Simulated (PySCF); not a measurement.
# Run report: CHO₂ (charge −1), single-point calculation

- system: CHO₂ (formate(1-)), charge −1, SMILES O=C[O-]
- method: BHLYP/cc-pVTZ, RKS (PySCF 2.14.0)

The geometry comes from this level: GFN2-xTB.

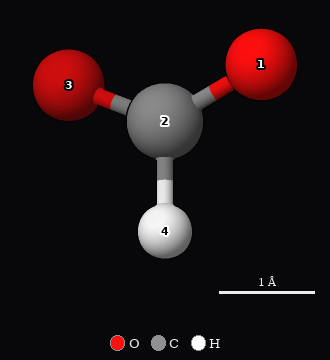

Figure 1. The input geometry (ball-and-stick view, seen at a tilt; atoms are numbered from 1 in the order of the input). Bond lengths as drawn: C–H 1.19 Å and C–O 1.23 Å.

The input (calc.py)
```python
from pyscf import gto, dft

system = gto.M(
    atom='''
O     -2.222299     0.027004     0.794101
C     -0.030500    -0.074550     0.029253
O      1.477823    -1.837267    -0.099985
H      0.774958     1.884813    -0.723368
''',
    spin=0,
    unit='bohr',
    verbose=3,
    basis='cc-pvtz',
    charge=-1,
    max_memory=1860,
)

mf = dft.RKS(system)
mf.xc = 'bhandhlyp'
mf.conv_tol = 1e-10
mf.grids.level = 5
mf.kernel()
if not mf.converged:
    mf = mf.newton().run(mf.mo_coeff, mf.mo_occ)

e_final = mf.e_tot
print('E = %.10f Eh' % e_final)
```

Command:
```bash
OMP_NUM_THREADS=1 python calc.py
```

Output
```
converged SCF energy = -189.164161176441
E = -189.1641611764 Eh
```

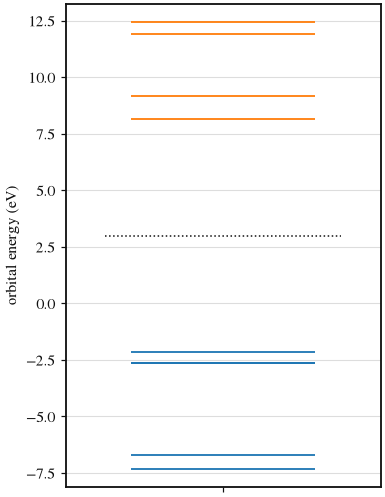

Figure 2. Orbital energies near the frontier; the dotted line parts filled from empty levels, and levels within 0.02 eV of each other stand side by side. Highest filled −2.16 eV, lowest empty 8.14 eV, 10.30 eV apart.

Results in brief

- outcome: converged
- total energy: −189.164161 hartree
- basis functions: 104
- HOMO: −2.16 eV
- LUMO: 8.14 eV
- hardware: 1 thread of AMD EPYC (Zen 3), 16 GiB of memory available, shared host
- wall time: 12 s
- peak memory: 0.51 GiB

Notes

Further notes kept with the run: dipole of an ion depends on the origin.
